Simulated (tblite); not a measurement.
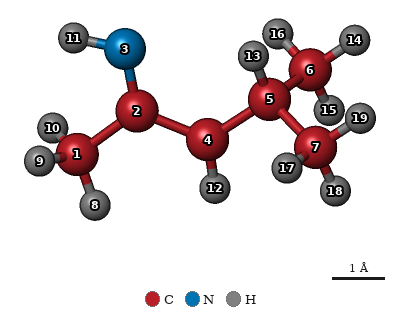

Starting structure of C$_{6}$H$_{12}$N (multiplicity 2). A ball-and-stick model, seen at a tilt.

Theory: tblite 0.8.0, GFN2-xTB geometry optimisation, gas phase.

```xyz
19

C     2.6213   -0.6802   -0.9752
C     1.5369   -0.0444   -0.1296
N     1.8669    0.5977    0.9541
C     0.1365   -0.2019   -0.5450
C    -0.9918    0.4071    0.2427
C    -1.7175   -0.6596    1.0526
C    -1.9620    1.1030   -0.7246
H     2.1971   -1.1479   -1.8593
H     3.3265    0.0906   -1.2889
H     3.1402   -1.4330   -0.3831
H     2.8714    0.6052    1.0830
H    -0.0791   -0.8594   -1.3769
H    -0.6162    1.1726    0.9350
H    -2.5256   -0.2162    1.6315
H    -2.1427   -1.4306    0.4170
H    -1.0302   -1.1396    1.7742
H    -1.4538    1.8820   -1.2976
H    -2.4091    0.3846   -1.4275
H    -2.7787    1.5794   -0.1598
```

### Predict the outcome.

The atom that moves furthest after the best rigid fit is H11 (0.16 Å). By element the largest moves are H 0.16 Å, N 0.13 Å, C 0.07 Å. Some distances before and after: C2–C4 1.469 → 1.397 Å, C4–C5 1.505 → 1.482 Å, C6–H16 1.106 → 1.087 Å, C5–C6 1.523 → 1.538 Å. Bond angles that change, for instance: N3–C2–C4 122.0° → 118.7°, C1–C2–N3 119.3° → 122.5°, C7–C5–H13 107.3° → 110.2°. The energy falls by 4.11 kcal/mol in 51 geometry steps. The run took 0.25 s on 1 thread of Arm Neoverse V2, on a shared host.

History of the run:

```json
{"step": "0", "E − E(0), kcal/mol": "0.00"}
{"step": "1", "E − E(0), kcal/mol": "-2.21"}
{"step": "2", "E − E(0), kcal/mol": "-2.71"}
{"step": "3", "E − E(0), kcal/mol": "-3.22"}
{"step": "4", "E − E(0), kcal/mol": "-3.39"}
{"step": "5", "E − E(0), kcal/mol": "-3.51"}
{"step": "6", "E − E(0), kcal/mol": "-3.59"}
{"step": "7", "E − E(0), kcal/mol": "-3.69"}
{"step": "8", "E − E(0), kcal/mol": "-3.77"}
{"step": "9", "E − E(0), kcal/mol": "-3.85"}
{"step": "10", "E − E(0), kcal/mol": "-3.92"}
{"step": "12", "E − E(0), kcal/mol": "-4.00"}
{"step": "14", "E − E(0), kcal/mol": "-4.03"}
{"step": "16", "E − E(0), kcal/mol": "-4.05"}
{"step": "19", "E − E(0), kcal/mol": "-4.06"}
{"step": "21", "E − E(0), kcal/mol": "-4.06"}
{"step": "23", "E − E(0), kcal/mol": "-4.07"}
{"step": "25", "E − E(0), kcal/mol": "-4.07"}
{"step": "27", "E − E(0), kcal/mol": "-4.08"}
{"step": "29", "E − E(0), kcal/mol": "-4.08"}
{"step": "32", "E − E(0), kcal/mol": "-4.08"}
{"step": "34", "E − E(0), kcal/mol": "-4.09"}
{"step": "36", "E − E(0), kcal/mol": "-4.09"}
{"step": "38", "E − E(0), kcal/mol": "-4.09"}
{"step": "40", "E − E(0), kcal/mol": "-4.10"}
{"step": "42", "E − E(0), kcal/mol": "-4.10"}
{"step": "45", "E − E(0), kcal/mol": "-4.11"}
{"step": "47", "E − E(0), kcal/mol": "-4.11"}
{"step": "49", "E − E(0), kcal/mol": "-4.11"}
{"step": "51", "E − E(0), kcal/mol": "-4.11"}
```

The structure at the end:

```xyz
19

C     2.5673   -0.7231   -0.9672
C     1.5033   -0.0326   -0.1427
N     1.7859    0.6867    0.9031
C     0.1647   -0.1769   -0.5165
C    -0.9596    0.4207    0.2425
C    -1.6787   -0.6829    1.0359
C    -1.9458    1.1099   -0.7032
H     2.1465   -1.2103   -1.8426
H     3.3131    0.0024   -1.2919
H     3.0720   -1.4728   -0.3575
H     2.7808    0.7283    1.1108
H    -0.0789   -0.7769   -1.3814
H    -0.5459    1.1447    0.9486
H    -2.5102   -0.2577    1.5926
H    -2.0627   -1.4468    0.3629
H    -0.9901   -1.1475    1.7363
H    -1.4461    1.8945   -1.2657
H    -2.3669    0.3938   -1.4060
H    -2.7587    1.5558   -0.1354
```

After the run, drawn alike:

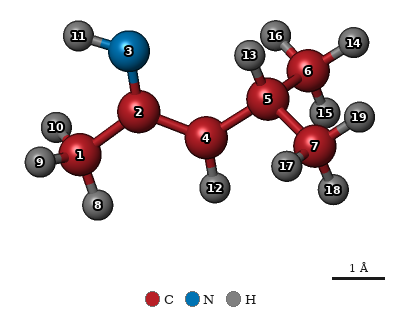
